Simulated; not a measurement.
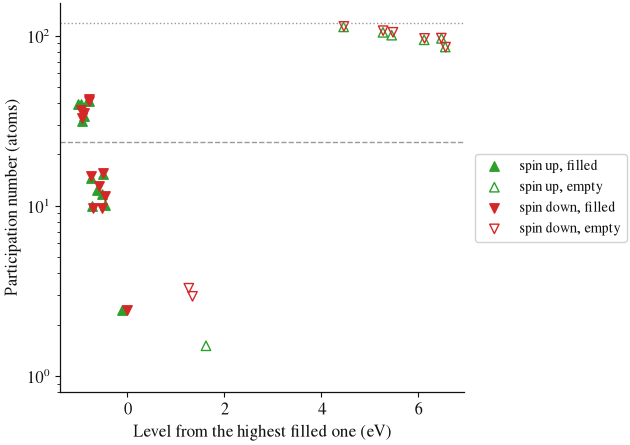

Levels near the gap of a 119-atom cell against the number of atoms over which each spreads (dotted: all atoms; dashed: a fifth of them). Host Ga₂O₃ with Mg on a site of Ga and a vacancy of Ga.

The material is Ga$_{46}$MgO$_{72}$ (defect cell), 119 atoms in the cell, cell charge −1 e.

Computed with an electronic-structure code: DFT, HSE06, PAW, plane waves, one k point, (0.25, 0.25, 0.25).

**Which of these levels are localised (under the dashed line)?**

17 of the 40 levels shown spread over less than a fifth of the cell; the most localised are −0.70 eV (spin down, filled, over about 10 atoms, mostly O), −0.11 eV (spin up, filled, over about 2 atoms, mostly O), 0.00 eV (spin down, filled, over about 2 atoms, mostly O), 1.27 eV (spin down, empty, over about 3 atoms, mostly O), 1.34 eV (spin down, empty, over about 3 atoms, mostly O) and 1.62 eV (spin up, empty, over about 2 atoms, mostly O).

**How far apart are the highest filled and the lowest empty level?**

The lowest empty level lies 1.27 eV above the highest filled one.

One k point in a finite cell, so levels carry errors of tenths of an eV.

Time and hardware: the HSE06 single point behind this (119 atoms in its input) needed 4.9 min of wall time on one NVIDIA H100 GPU, with 4 threads of AMD EPYC 7R13. The host was shared, and the program was a development build.
